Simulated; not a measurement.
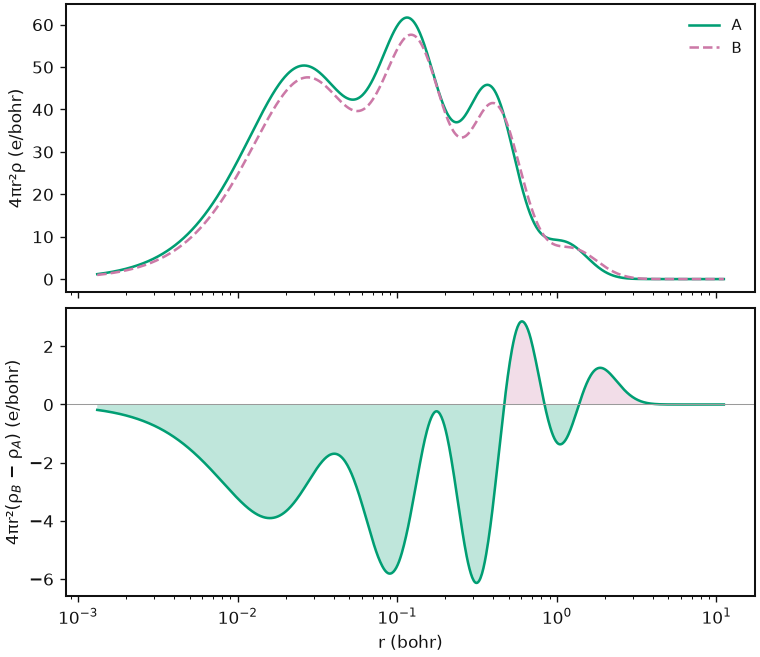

Two nuclei with the same 36 electrons, [Kr], were computed: Sr²⁺; Zr⁴⁺. All numbers are computed, not measured: scalar-relativistic Kohn-Sham, PBE, spin-polarised, spherical densities, finite nucleus (the in-house radial solver).

The plot shows both radial densities and the radial density of run B less that of run A; on the logarithmic r axis, areas aren't charges.

Which run is A and which is B? Where does the charge move?

A is Zr⁴⁺; B is Sr²⁺. B holds 2.0 electrons more than A where the difference is positive (most at r = 0.60 bohr) and 2.0 electrons fewer where it is negative (most at r = 0.31 bohr), with no net change. The larger nuclear charge draws every shell in.

Of two timed runs behind this, the shorter took 5.6 s of wall time and the longer 6 s, on one thread (processor not recorded).
